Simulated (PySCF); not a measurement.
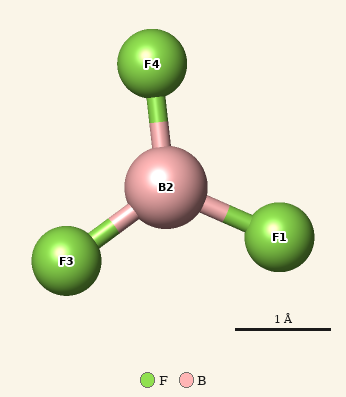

The structure as given in the input (ball-and-stick view, seen on its broad side; atoms are numbered from 1 in the order of the input). Bond lengths as drawn: B–F 1.31 Å.

**BF3: core-level calculation**

BF3, computed with delta-SCF UKS PBE, pcX-2 on the ionised atom, pcseg-1 elsewhere, spin-free X2C (PySCF 2.14.0).

Figures and captions count atoms from 1; the log counts them from 0 in places.

**The input**
```
{"job": {"kind": "xps", "xc": "PBE"}, "charge": 0, "multiplicity": 1}
F     -1.013839    -0.793689     0.596597
B      0.039729    -0.073921     0.300679
F      1.230871    -0.465254     0.678365
F     -0.097761     1.037981    -0.377155
```

The first line tells a small driver script what to run in PySCF; the rest is the geometry in Å.

Machine: 1 CPU thread, shared host.

Launched with:
```bash
OMP_NUM_THREADS=1 python <driver script> task.json out
```

**Log**
```
ground state, core basis on atom 0 (F), 87 functions
  cycle   1  E = -324.42769459  |g| = 7.02e-01
  cycle   2  E = -324.25308893  |g| = 1.30e+00
  cycle   3  E = -324.50238883  |g| = 5.15e-02
  cycle   4  E = -324.50259814  |g| = 3.91e-02
  cycle   5  E = -324.50281680  |g| = 3.23e-03
  cycle   6  E = -324.50281876  |g| = 6.74e-04
  cycle   7  E = -324.50281946  |g| = 7.52e-05
  E(ground) = -324.50338597 Eh
hole in F 1s of atom 0
  cycle   1  E = -298.14516349  |g| = 2.61e+00
  cycle   2  E = -297.94185587  |g| = 2.32e+00
  cycle   3  E = -298.92624079  |g| = 5.53e-01
  cycle   4  E = -298.93901595  |g| = 4.97e-01
  cycle   5  E = -299.01772970  |g| = 2.62e-02
  cycle   6  E = -299.01797357  |g| = 7.15e-03
  cycle   7  E = -299.01799354  |g| = 1.02e-03
  cycle   8  E = -299.01799387  |g| = 7.41e-04
  cycle   9  E = -299.01799477  |g| = 8.15e-05
  E(ion) = -299.01846444 Eh   <S^2> = 0.7538   hole on atom = 1.000   binding energy = 693.480 eV
ground state, core basis on atom 1 (B), 87 functions
  cycle   1  E = -324.46049224  |g| = 9.37e-02
  cycle   2  E = -324.45849725  |g| = 1.36e-01
  cycle   3  E = -324.46136608  |g| = 1.98e-02
  cycle   4  E = -324.46140594  |g| = 1.11e-02
  cycle   5  E = -324.46142539  |g| = 1.69e-03
  cycle   6  E = -324.46142683  |g| = 8.71e-05
  E(ground) = -324.46123100 Eh
hole in B 1s of atom 1
  cycle   1  E = -316.72552191  |g| = 1.17e+00
  cycle   2  E = -316.07468050  |g| = 1.72e+00
  cycle   3  E = -316.95406186  |g| = 5.94e-01
  cycle   4  E = -317.06344358  |g| = 1.22e-01
  cycle   5  E = -317.06794860  |g| = 1.90e-02
  cycle   6  E = -317.06807698  |g| = 3.12e-03
  cycle   7  E = -317.06807971  |g| = 2.29e-03
  cycle   8  E = -317.06808148  |g| = 5.31e-04
  cycle   9  E = -317.06808196  |g| = 3.06e-05
  E(ion) = -317.06789414 Eh   <S^2> = 0.7616   hole on atom = 1.000   binding energy = 201.183 eV
```

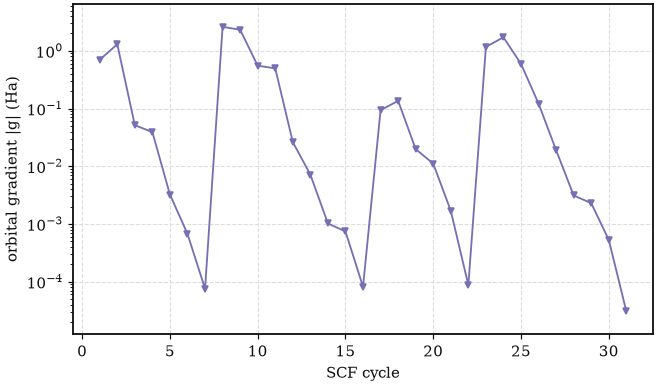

Convergence of the self-consistent field: orbital gradient |g| against the SCF cycle. All cycles printed in the log are drawn one after another.

**Results in brief**

| quantity | value |
| --- | --- |
| outcome | converged |
| wall time | 1.4 s |
| peak memory | 0.32 GiB |

Hardware: one thread of Arm Neoverse V2. The machine was shared with other jobs.
